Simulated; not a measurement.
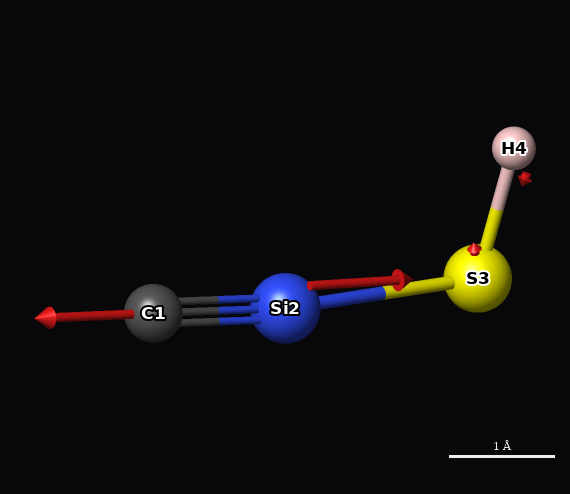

Arrows show the forces on the atoms, 0.2 Å of arrow for 1 eV/Å; forces under a tenth of the largest aren't drawn. Charge −1, singlet. Level of theory: r2SCAN-D4/def2-TZVPPD.

**Along which bond is the force strongest?**

C1–Si2, now 1.563 Å: the forces push its atoms apart, so a first step downhill lengthens it.

List the force components in the frame of the picture (x right, y up, z towards the viewer), in eV/Å.

```
atom     Fx     Fy     Fz
  C1  −4.67  −0.21   3.40
 Si2   4.96   0.31  −3.59
  S3  −0.06   0.52   0.37
  H4  −0.23  −0.62  −0.18
```

The r2SCAN-D4/def2-TZVPPD run behind this (4 atoms in its input) took 3.1 s on 4 threads (processor not recorded). The program was a development build.
